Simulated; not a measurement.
The calculation's input:

```
crystal:
  periodic: [false, false, false]
  atoms:
    - { symbol: "N", position_ang: [0.5694, -1.4676, -1.2515] }
    - { symbol: Ge, position_ang: [1.0217, -0.5708, 0.3206] }
    - { symbol: P, position_ang: [1.8257, 1.5119, -0.176] }
    - { symbol: "N", position_ang: [-0.4566, -0.4559, 1.4584] }
    - { symbol: Ge, position_ang: [-1.8254, 0.4314, 0.5505] }
    - { symbol: H, position_ang: [0.0079, -0.8051, -1.8313] }
    - { symbol: H, position_ang: [-0.0671, -2.2499, -0.9804] }
    - { symbol: H, position_ang: [2.1366, -1.367, 1.0447] }
    - { symbol: H, position_ang: [2.8026, 1.0101, -1.1267] }
    - { symbol: H, position_ang: [0.8188, 1.7688, -1.1909] }
    - { symbol: H, position_ang: [-0.1763, 0.1574, 2.2558] }
    - { symbol: H, position_ang: [-2.2375, -0.3746, -0.7074] }
    - { symbol: H, position_ang: [-3.0554, 0.5561, 1.4851] }
    - { symbol: H, position_ang: [-1.3644, 1.8551, 0.1489] }
basis:
  gaussian:
    orbitals: def2-SVPD
hamiltonian:
  xc: pbe0
output:
  orbitals: {}
```

Launched as:

```sh
python ge2h9n2p_energy.py --basis def2-SVPD
```

Level of theory: SCF PBE0, Gaussian basis.

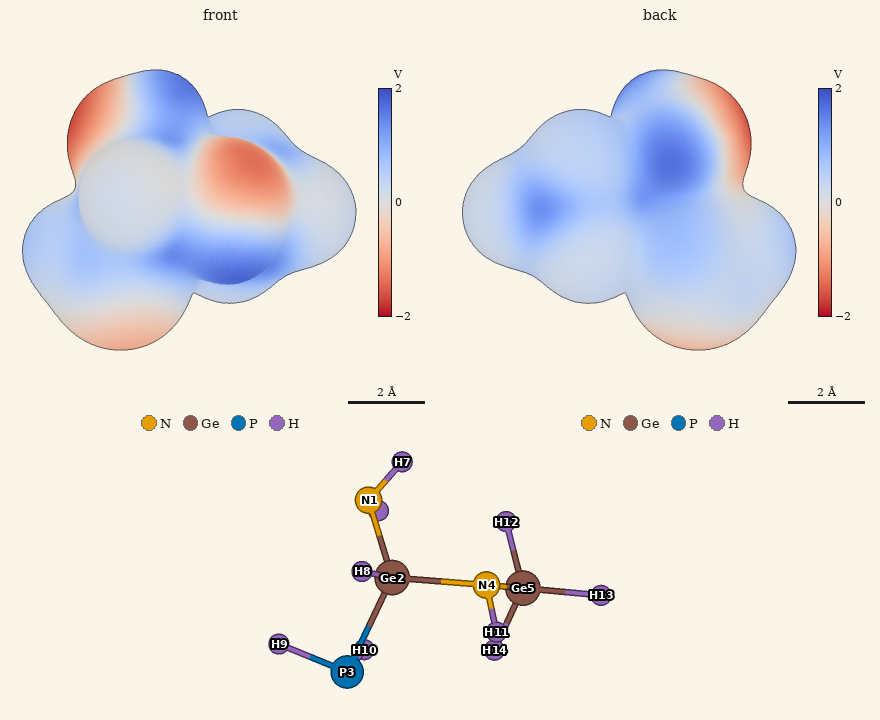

Ge2H9N2P. The molecular electrostatic potential painted on the density surface at 0.002 e/bohr³, seen from the front and from behind; the colour scale runs from red (negative) to blue (positive). The bare structure is drawn below in the same view.

**Which sites attract a positive test charge, and which a negative one?**

A positive charge is drawn to the negative regions and a negative charge to the positive ones. The most negative region (about −1.6 V, or −37 kcal/mol for a unit charge) lies over N1, the most positive (about +1.7 V, or +39 kcal/mol for a unit charge) over H6 and H11. N1 is a likely acceptor of a hydrogen bond.

The run behind this (14 atoms in its input) needed 22 s of wall time on one thread of Arm Neoverse V1. The host was shared with other jobs. The program was a development build.
